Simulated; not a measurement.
# LaBi: how the settings move a single-point run

Aim: see which settings change the result for LaBi, by how much, and at what cost. The cell is built on a prototype (CsCl type) and needn't be the phase found in nature.

Method: reference: DFT, r2SCAN, plane waves, PAW.

4 further runs of the same task are left out: 1 for a known fault of the program, 3 that didn't finish.

### 1 The system as given

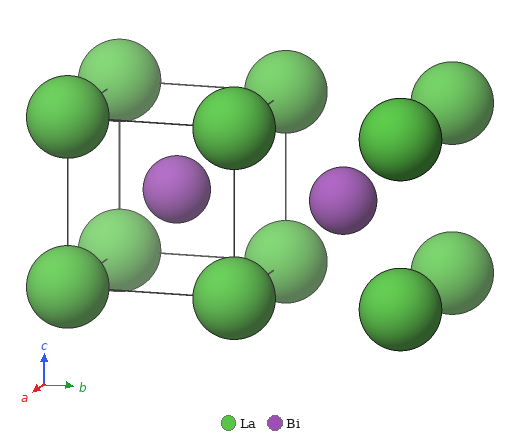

Start, viewed slightly off an axis; lanthanum green, bismuth purple. 1×2×1 cells are drawn. Atoms on the faces are drawn again on the opposite ones.

Structure file:

```cif
data_structure
_symmetry_space_group_name_H-M 'Pm-3m'
_symmetry_Int_Tables_number 221
_cell_length_a 4.0486
_cell_length_b 4.0486
_cell_length_c 4.0486
_cell_angle_alpha 90.000
_cell_angle_beta 90.000
_cell_angle_gamma 90.000
_cell_volume 66.36
loop_
_atom_site_label
_atom_site_type_symbol
_atom_site_symmetry_multiplicity
_atom_site_Wyckoff_symbol
_atom_site_fract_x
_atom_site_fract_y
_atom_site_fract_z
_atom_site_occupancy
La1 La 1 a 0.00000 0.00000 0.00000 1
Bi1 Bi 1 b 0.50000 0.50000 0.50000 1
```

### 2 Baseline

Input file input.yaml:

```yaml
crystal:
  lattice:
    - [4.0486208537, 0.0, 0.0]
    - [0.0, 4.0486208537, 0.0]
    - [0.0, 0.0, 4.0486208537]
  atoms:
    - { symbol: La, position: [0.0, 0.0, 0.0] }
    - { symbol: Bi, position: [0.5, 0.5, 0.5] }
kpoints:
  mp_grid: { grid: [4, 4, 4] }
hamiltonian:
  xc: r2scan
scf:
  occupations: { method: fermi_dirac, width: 0.02 }
  n_extra_bands: 4
output:
  forces: true
  stress: true
  eigenvalues: true
  write_density: true
  write_potential: true
  elf: true
  volumetric_format: npy
```

Run with:

```bash
dft run input.yaml --threads 4 --pin off --max-ram 3686MiB --backend cpu --events-out ev --progress --plain --runs-dir out
```

The program printed (excerpt; [...] marks lines left out):

```text
Warning: RAYON_NUM_THREADS=4 ignored (pool sized by the plan → 4); use --threads N
scf.n_extra_bands = 4 over 13 filled bands (N_el = 26.0): the run solves 17 bands
[...]
Pseudopotentials: kind: paw
Pseudopotential: La, paw, valence charge 11, recommended cutoff 500 eV (meta_gga), La.paw
Pseudopotential: Bi, paw, valence charge 15, recommended cutoff 500 eV (meta_gga), Bi.paw
Functional definition: r2SCAN
[...]
Crystal: 2 atoms, lattice volume = 66.362 Å³
Basis set: ecut = 500 eV, 1743 PW (Γ), exchange–correlation on 120×120×120 points (64 copies of the dense FFT grid, shifted against one another)
Bands: 17, of which v1, the nominal top of the filled ones, is band 13 counted from 1 (12 counted from 0)
Symmetry: 48 space group operations
Space group: Pm-3m (ITA 221), of the structure as read, at distance tolerance 4.0e-5 Å
k-points: 10 of 64
[...]
SCF iter   1: F=—  HF=-18677.692397 eV  |F-HF|=—  |Δ(HF+E_count)|=         —  Δρ=1.30e-2  dr2=3.20e-1  dr2_τ=5.60e-3  ethr=1.77e-3  ⟨swp⟩=5.1  Hψ=749  notcnv=0
[...]
SCF iter   7: F=-18677.725073 eV  HF=-18677.725073 eV  |F-HF|=2.26e-8  |Δ(HF+E_count)|=   1.18e-6  Δρ=7.44e-6  dr2=3.54e-8  dr2_τ=1.94e-9  ethr=3.85e-10  ⟨swp⟩=9.7  Hψ=1556  notcnv=0
[...]
SCF converged after 7 iterations
Free energy (F): -18677.725073 eV
[...]
E sigma→0 (E₀):  -18677.723155 eV
Entropy (-TS):   -0.003837 eV (-1.919 meV/atom)
Fermi energy:    11.528964 eV
[...]
--- Forces (eV/Å), atoms counted from 1 ---
  atom   1  La    -0.00000000     0.00000000     0.00000000
  atom   2  Bi     0.00000000     0.00000000     0.00000000
[...]
--- Stress (GPa, compression-positive) ---
       -0.337187      -0.000000       0.000000
       -0.000000      -0.337187       0.000000
        0.000000       0.000000      -0.337187
  P = ⅓ Tr σ = -0.3372 GPa (-3.372 kbar)
--- Band table (eV; the first three rows and the last of 10) ---
  k-point 0: bands = ["-22.6933", "-10.8626", "-10.8626", "-10.8519", "-10.8519", "-10.8519", "-5.8167", "-5.8167", "-5.8167", "0.2260", "11.2565", "11.2565", "11.9265", "11.9265", "11.9265", "13.5292", "13.5292"]
[...]
```

It took 2.9 s on 4 threads of an x86-64 CPU, shared host; peak memory 0.49 GiB.

### 3 Variant: ecutwfc 350

input.yaml: that of step 2 with these lines changed.

```diff
@@ -19,5 +19,3 @@
   eigenvalues: true
-  write_density: true
-  write_potential: true
-  elf: true
-  volumetric_format: npy
+basis:
+  ecutwfc: 350
```

Run with:

```bash
dft run input.yaml --threads 4 --pin off --max-ram 3686MiB --backend cpu --events-out ev --progress --plain --runs-dir out
```

The program printed (excerpt; [...] marks lines left out):

```text
Warning: basis.ecutwfc = 350 eV is below the records' recommended 500 eV, and the density's cutoff is lower with it unless basis.ecutrho_ratio is high enough to keep the records' density cutoff: compare with a run at a higher cutoff
Warning: RAYON_NUM_THREADS=4 ignored (pool sized by the plan → 4); use --threads N
scf.n_extra_bands = 4 over 13 filled bands (N_el = 26.0): the run solves 17 bands
[...]
[... 4 set-up lines as earlier in the session ...]
[...]
Crystal: 2 atoms, lattice volume = 66.362 Å³
Basis set: ecut = 350 eV, 1021 PW (Γ), exchange–correlation on 100×100×100 points (64 copies of the dense FFT grid, shifted against one another)
Bands: 17, of which v1, the nominal top of the filled ones, is band 13 counted from 1 (12 counted from 0)
[... 1 set-up line as earlier in the session ...]
[...]
k-points: 10 of 64
[...]
SCF iter   1: F=—  HF=-18677.677923 eV  |F-HF|=—  |Δ(HF+E_count)|=         —  Δρ=1.30e-2  dr2=3.18e-1  dr2_τ=5.35e-3  ethr=1.77e-3  ⟨swp⟩=5.0  Hψ=745  notcnv=0
[...]
SCF iter   7: F=-18677.709943 eV  HF=-18677.709943 eV  |F-HF|=1.40e-8  |Δ(HF+E_count)|=   1.19e-6  Δρ=6.87e-6  dr2=3.23e-8  dr2_τ=2.50e-9  ethr=3.85e-10  ⟨swp⟩=5.0  Hψ=994  notcnv=0
[...]
SCF converged after 7 iterations
Free energy (F): -18677.709943 eV
[...]
E sigma→0 (E₀):  -18677.708010 eV
Entropy (-TS):   -0.003866 eV (-1.933 meV/atom)
Fermi energy:    11.529884 eV
[...]
--- Forces (eV/Å), atoms counted from 1 ---
  atom   1  La    -0.00000000     0.00000000     0.00000000
  atom   2  Bi     0.00000000    -0.00000000     0.00000000
[...]
--- Stress (GPa, compression-positive) ---
       -0.312524      -0.000000       0.000000
       -0.000000      -0.312524       0.000000
        0.000000       0.000000      -0.312524
  P = ⅓ Tr σ = -0.3125 GPa (-3.125 kbar)
--- Band table (eV; the first three rows and the last of 10) ---
  k-point 0: bands = ["-22.6926", "-10.8654", "-10.8654", "-10.8547", "-10.8547", "-10.8547", "-5.8162", "-5.8162", "-5.8162", "0.2252", "11.2566", "11.2566", "11.9279", "11.9279", "11.9279", "13.5296", "13.5296"]
[...]
```

Run time: 2.1 s. Hardware: 4 threads of an x86-64 CPU, shared host; peak memory 0.41 GiB.

Changing the cutoff moves the energy by +7.6 meV/atom. The lower cutoff gives the higher energy: the smaller basis describes the state less well. The log warns that the cutoff is under what these potentials recommend, so the shift is basis error.

### 4 Changed: occupations.method cold, occupations.width 0.001

input.yaml: that of step 2 with these lines changed.

```diff
@@ -13,3 +13,3 @@
 scf:
-  occupations: { method: fermi_dirac, width: 0.02 }
+  occupations: { method: cold, width: 0.001 }
   n_extra_bands: 4
@@ -19,5 +19 @@
   eigenvalues: true
-  write_density: true
-  write_potential: true
-  elf: true
-  volumetric_format: npy
```

Run with:

```bash
dft run input.yaml --threads 4 --pin off --max-ram 3686MiB --backend cpu --events-out ev --progress --plain --runs-dir out
```

The program printed (excerpt; [...] marks lines left out):

```text
Warning: RAYON_NUM_THREADS=4 ignored (pool sized by the plan → 4); use --threads N
scf.n_extra_bands = 4 over 13 filled bands (N_el = 26.0): the run solves 17 bands
[...]
[... 4 set-up lines as earlier in the session ...]
[...]
Crystal: 2 atoms, lattice volume = 66.362 Å³
Basis set: ecut = 500 eV, 1743 PW (Γ), exchange–correlation on 120×120×120 points (64 copies of the dense FFT grid, shifted against one another)
Bands: 17, of which v1, the nominal top of the filled ones, is band 13 counted from 1 (12 counted from 0)
[... 2 set-up lines as earlier in the session ...]
k-points: 10 of 64
[...]
SCF converged after 8 iterations
Stability not checked: this state was not tested for a lower state beside it, because cold or Methfessel-Paxton smearing, or corrected tetrahedra, fill the levels in a way that the test cannot read (fill_not_monotonic; see scf.lower_state_search)
Free energy (F): -18677.722203 eV
[...]
E sigma→0 (E₀):  -18677.722195 eV
Entropy (-TS):   -0.000023 eV (-0.011 meV/atom)
Fermi energy:    11.505954 eV
[...]
--- Forces (eV/Å), atoms counted from 1 ---
  atom   1  La    -0.00000000    -0.00000000     0.00000000
  atom   2  Bi     0.00000000    -0.00000000     0.00000000
[...]
--- Stress (GPa, compression-positive) ---
       -0.274299      -0.000000       0.000000
       -0.000000      -0.274299       0.000000
        0.000000       0.000000      -0.274299
  P = ⅓ Tr σ = -0.2743 GPa (-2.743 kbar)
--- Band table (eV; the first three rows and the last of 10) ---
  k-point 0: bands = ["-22.6983", "-10.8472", "-10.8472", "-10.8362", "-10.8362", "-10.8362", "-5.8221", "-5.8221", "-5.8221", "0.2356", "11.2578", "11.2578", "11.9298", "11.9298", "11.9298", "13.5280", "13.5280"]
[...]
```

Wall time 2.7 s (4 threads of an x86-64 CPU, shared host); peak memory 0.49 GiB.

Changing the smearing hardly moves the energy: +0.5 meV/atom.

### 5 Variant: occupations.method methfessel_paxton, occupations.width 0.001

input.yaml: that of step 2 with these lines changed.

```diff
@@ -13,3 +13,3 @@
 scf:
-  occupations: { method: fermi_dirac, width: 0.02 }
+  occupations: { method: methfessel_paxton, width: 0.001 }
   n_extra_bands: 4
@@ -19,5 +19 @@
   eigenvalues: true
-  write_density: true
-  write_potential: true
-  elf: true
-  volumetric_format: npy
```

Run with:

```bash
dft run input.yaml --threads 4 --pin off --max-ram 3686MiB --backend cpu --events-out ev --progress --plain --runs-dir out
```

The program printed (excerpt; [...] marks lines left out):

```text
Warning: RAYON_NUM_THREADS=4 ignored (pool sized by the plan → 4); use --threads N
scf.n_extra_bands = 4 over 13 filled bands (N_el = 26.0): the run solves 17 bands
[...]
[... 4 set-up lines as earlier in the session ...]
[...]
Crystal: 2 atoms, lattice volume = 66.362 Å³
Basis set: ecut = 500 eV, 1743 PW (Γ), exchange–correlation on 120×120×120 points (64 copies of the dense FFT grid, shifted against one another)
Bands: 17, of which v1, the nominal top of the filled ones, is band 13 counted from 1 (12 counted from 0)
[... 2 set-up lines as earlier in the session ...]
k-points: 10 of 64
[...]
SCF converged after 8 iterations
Stability not checked: this state was not tested for a lower state beside it, because cold or Methfessel-Paxton smearing, or corrected tetrahedra, fill the levels in a way that the test cannot read (fill_not_monotonic; see scf.lower_state_search)
Free energy (F): -18677.722204 eV
[...]
E sigma→0 (E₀):  -18677.722198 eV
Entropy (-TS):   -0.000023 eV (-0.012 meV/atom)
Fermi energy:    11.505794 eV
[...]
--- Forces (eV/Å), atoms counted from 1 ---
  atom   1  La    -0.00000000     0.00000000     0.00000000
  atom   2  Bi     0.00000000    -0.00000000    -0.00000000
[...]
--- Stress (GPa, compression-positive) ---
       -0.274298      -0.000000       0.000000
       -0.000000      -0.274298       0.000000
        0.000000       0.000000      -0.274298
  P = ⅓ Tr σ = -0.2743 GPa (-2.743 kbar)
--- Band table (eV; the first three rows and the last of 10) ---
  k-point 0: bands = ["-22.6983", "-10.8472", "-10.8472", "-10.8362", "-10.8362", "-10.8362", "-5.8221", "-5.8221", "-5.8221", "0.2355", "11.2578", "11.2578", "11.9298", "11.9298", "11.9298", "13.5280", "13.5280"]
[...]
```

Wall time 2.4 s (4 threads of an x86-64 CPU, shared host); peak memory 0.48 GiB.

Changing the smearing hardly moves the energy: +0.5 meV/atom.

### 6 Changed: mixing.beta 0.05

input.yaml: that of step 2 with these lines changed.

```diff
@@ -15,2 +15,4 @@
   n_extra_bands: 4
+  mixing: { beta: 0.05 }
+  max_iter: 52
 output:
@@ -19,5 +21 @@
   eigenvalues: true
-  write_density: true
-  write_potential: true
-  elf: true
-  volumetric_format: npy
```

Run with:

```bash
dft run input.yaml --threads 4 --pin off --max-ram 3686MiB --backend cpu --events-out ev --progress --plain --runs-dir out
```

The program printed (excerpt; [...] marks lines left out):

```text
Warning: RAYON_NUM_THREADS=4 ignored (pool sized by the plan → 4); use --threads N
scf.n_extra_bands = 4 over 13 filled bands (N_el = 26.0): the run solves 17 bands
[...]
[... 4 set-up lines as earlier in the session ...]
[...]
Crystal: 2 atoms, lattice volume = 66.362 Å³
Basis set: ecut = 500 eV, 1743 PW (Γ), exchange–correlation on 120×120×120 points (64 copies of the dense FFT grid, shifted against one another)
Bands: 17, of which v1, the nominal top of the filled ones, is band 13 counted from 1 (12 counted from 0)
[... 2 set-up lines as earlier in the session ...]
k-points: 10 of 64
[...]
SCF iter   9: F=-18677.725073 eV  HF=-18677.725073 eV  |F-HF|=1.71e-8  |Δ(HF+E_count)|=   5.52e-8  Δρ=3.34e-6  dr2=2.22e-8  dr2_τ=2.16e-10  ethr=3.85e-10  ⟨swp⟩=7.2  Hψ=892  notcnv=0
[...]
SCF converged after 9 iterations
Free energy (F): -18677.725073 eV
[...]
E sigma→0 (E₀):  -18677.723156 eV
Entropy (-TS):   -0.003835 eV (-1.917 meV/atom)
Fermi energy:    11.529002 eV
[...]
--- Forces (eV/Å), atoms counted from 1 ---
  atom   1  La    -0.00000000    -0.00000000     0.00000000
  atom   2  Bi     0.00000000    -0.00000000     0.00000000
[...]
--- Stress (GPa, compression-positive) ---
       -0.336772      -0.000000       0.000000
       -0.000000      -0.336772       0.000000
        0.000000       0.000000      -0.336772
  P = ⅓ Tr σ = -0.3368 GPa (-3.368 kbar)
--- Band table (eV; the first three rows and the last of 10) ---
  k-point 0: bands = ["-22.6933", "-10.8627", "-10.8627", "-10.8519", "-10.8519", "-10.8519", "-5.8167", "-5.8167", "-5.8167", "0.2260", "11.2566", "11.2566", "11.9266", "11.9266", "11.9266", "13.5292", "13.5292"]
[...]
```

Run time: 2.6 s. Hardware: 4 threads of an x86-64 CPU, shared host; peak memory 0.49 GiB.

The changed mixing doesn't alter the result here (within 0.5 meV/atom).

### 7 Variant: occupations.method cold, occupations.width 0.05

input.yaml: that of step 2 with these lines changed.

```diff
@@ -13,3 +13,3 @@
 scf:
-  occupations: { method: fermi_dirac, width: 0.02 }
+  occupations: { method: cold, width: 0.05 }
   n_extra_bands: 4
@@ -19,5 +19 @@
   eigenvalues: true
-  write_density: true
-  write_potential: true
-  elf: true
-  volumetric_format: npy
```

Run with:

```bash
dft run input.yaml --threads 4 --pin off --max-ram 3686MiB --backend cpu --events-out ev --progress --plain --runs-dir out
```

The program printed (excerpt; [...] marks lines left out):

```text
Warning: RAYON_NUM_THREADS=4 ignored (pool sized by the plan → 4); use --threads N
scf.n_extra_bands = 4 over 13 filled bands (N_el = 26.0): the run solves 17 bands
[...]
[... 4 set-up lines as earlier in the session ...]
[...]
Crystal: 2 atoms, lattice volume = 66.362 Å³
Basis set: ecut = 500 eV, 1743 PW (Γ), exchange–correlation on 120×120×120 points (64 copies of the dense FFT grid, shifted against one another)
Bands: 17, of which v1, the nominal top of the filled ones, is band 13 counted from 1 (12 counted from 0)
[... 2 set-up lines as earlier in the session ...]
k-points: 10 of 64
[...]
SCF converged after 8 iterations
Stability not checked: this state was not tested for a lower state beside it, because cold or Methfessel-Paxton smearing, or corrected tetrahedra, fill the levels in a way that the test cannot read (fill_not_monotonic; see scf.lower_state_search)
Free energy (F): -18677.720825 eV
[...]
E sigma→0 (E₀):  -18677.722035 eV
Entropy (-TS):   0.003631 eV (1.816 meV/atom)
Fermi energy:    11.512874 eV
[...]
--- Forces (eV/Å), atoms counted from 1 ---
  atom   1  La    -0.00000000     0.00000000     0.00000000
  atom   2  Bi     0.00000000    -0.00000000    -0.00000000
[...]
--- Stress (GPa, compression-positive) ---
       -0.178059      -0.000000       0.000000
       -0.000000      -0.178059       0.000000
        0.000000       0.000000      -0.178059
  P = ⅓ Tr σ = -0.1781 GPa (-1.781 kbar)
--- Band table (eV; the first three rows and the last of 10) ---
  k-point 0: bands = ["-22.7064", "-10.8219", "-10.8219", "-10.8104", "-10.8104", "-10.8104", "-5.8309", "-5.8309", "-5.8309", "0.2512", "11.2598", "11.2598", "11.9350", "11.9350", "11.9350", "13.5258", "13.5258"]
[...]
```

It took 2.5 s on 4 threads of an x86-64 CPU, shared host; peak memory 0.49 GiB.

Changing the smearing moves the energy by +0.6 meV/atom (σ→0 values).

### 8 Side by side

```tsv
run	ending	energy change	pressure (GPa)	gap (eV)	force (eV/Å)	cycles	time
reference	converged	0	-0.3	0.00	0.00	7	2.9 s
1: ecutwfc 350	converged	+7.6 meV/atom	-0.3	0.00	0.00	7	2.1 s
2: occupations.method cold, occupations.width 0.001	converged	+0.5 meV/atom (σ→0)	-0.3	0.00	0.00	8	2.7 s
3: occupations.method methfessel_paxton, occupations.width 0.001	converged	+0.5 meV/atom (σ→0)	-0.3	0.00	0.00	8	2.4 s
4: mixing.beta 0.05	converged	0.0 meV/atom	-0.3	0.00	0.00	9	2.6 s
5: occupations.method cold, occupations.width 0.05	converged	+0.6 meV/atom (σ→0)	-0.2	0.00	0.00	8	2.5 s
```

Times don't compare one to one where runs were asked for different outputs or read a saved state (see the inputs); cycles may leave out searches for a lower state.

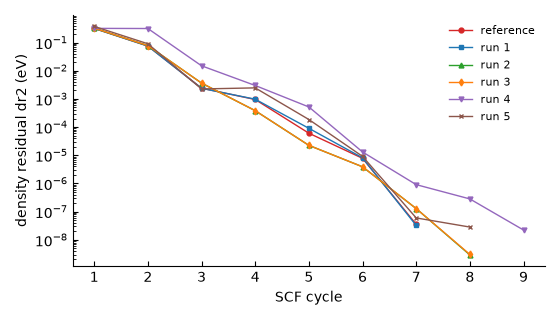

Residual by cycle in the longest SCF loop of each run; runs are numbered as in the table.

**Reading.** Run 1 ran under the cutoff that the potentials recommend, as the log warns, so basis error is mixed into its values.
